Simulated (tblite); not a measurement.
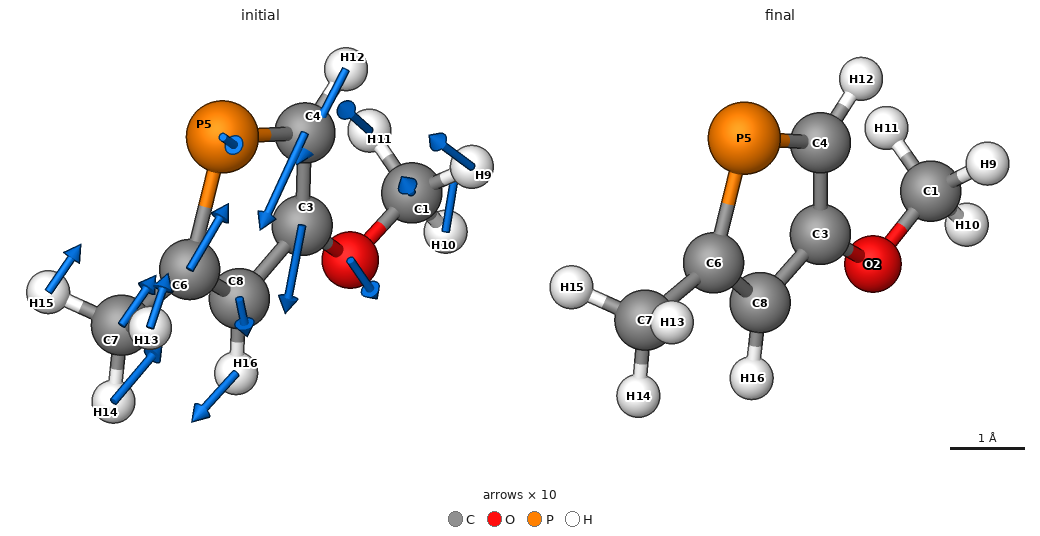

The structure of C6H8OP (charge −1) before (left) and after (right) a relaxation, at one scale. The blue arrows give the displacements, 10 times their true length.

A ball-and-stick model, seen from a free direction.

Theory: tblite, GFN2-xTB geometry optimisation, gas phase. 

Summarise the run.

The energy falls by 13.2 kcal/mol in 33 geometry steps. The atom that moves furthest after the best rigid fit is C4 (0.15 Å). By element the largest moves are C 0.15 Å, H 0.15 Å, O 0.09 Å, P 0.06 Å. Near-neighbour distances that change, for instance: C4–P5 1.876 → 1.752 Å, P5–C6 1.871 → 1.757 Å, C3–C8 1.468 → 1.402 Å, C6–C8 1.344 → 1.380 Å. Among the angles between lasting bonds that change: C3–C4–P5 105.1° → 112.1°, C7–C6–C8 130.1° → 123.5°, P5–C6–C8 106.1° → 112.0°. The run took 0.18 s on 1 thread of Arm Neoverse V2, with other jobs on the host.
